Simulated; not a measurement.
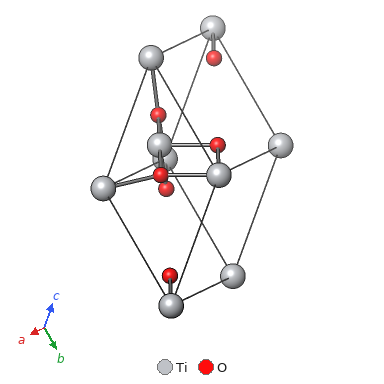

System: TiO₂, space group I4_1/amd (No. 141) (cell built by us, not taken from a database). The picture shows the cell.

Structure:
```yaml
crystal:
  lattice:
    - [-1.88890, 1.88890, 4.93547]
    - [1.88890, -1.88890, 4.93547]
    - [1.88890, 1.88890, -4.93547]
  atoms:
    - { symbol: Ti, position: [0.75000, 0.25000, 0.50000] }
    - { symbol: Ti, position: [0.00000, 0.00000, 0.00000] }
    - { symbol: O, position: [0.54605, 0.04605, 0.50000] }
    - { symbol: O, position: [0.79605, 0.79605, 0.00000] }
    - { symbol: O, position: [0.20395, 0.20395, 0.00000] }
    - { symbol: O, position: [0.95395, 0.45395, 0.50000] }
```

Method: Born effective charges by linear response at the zone centre, in units of the proton charge, Cartesian axes of the given cell; DFT, r2SCAN, plane waves, PAW. Level: r2SCAN, no spin polarisation.

- periodic directions: 3
- potentials: PAW
- wave cutoff: 500 eV
- k mesh: 8×8×8

Predict the mean Born effective charge of each atom. The cases: Ti 1; Ti 2; O 1; O 2; O 3; O 4.

Ti 1 and Ti 2 share the largest size, 6.14 e, and the charges add up to 0.00 e. O 1, O 2, O 3 and O 4 are equally anisotropic; for O 1: its diagonal components run from −5.30 to −1.10 e.

```tsv
atom	mean Born effective charge (e)	Born charge xx (e)	Born charge zz (e)
Ti 1	6.138	6.397	5.62
Ti 2	6.138	6.397	5.62
O 1	-3.069	-1.099	-2.81
O 2	-3.069	-5.298	-2.81
O 3	-3.069	-1.099	-2.81
O 4	-3.069	-5.298	-2.81
```

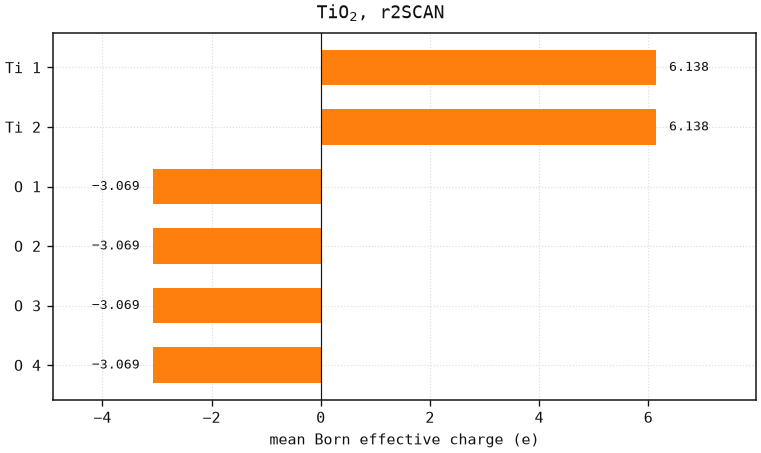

Note: empty bands loosely converged; reference bands not vouched for.

Time and hardware: the run behind this (6 atoms in its input) took 1.9 min of wall time on one NVIDIA H100 GPU, with 2 threads of AMD EPYC 7R13 (Zen 3). The host was shared, so the time is rough. The program was a development build.
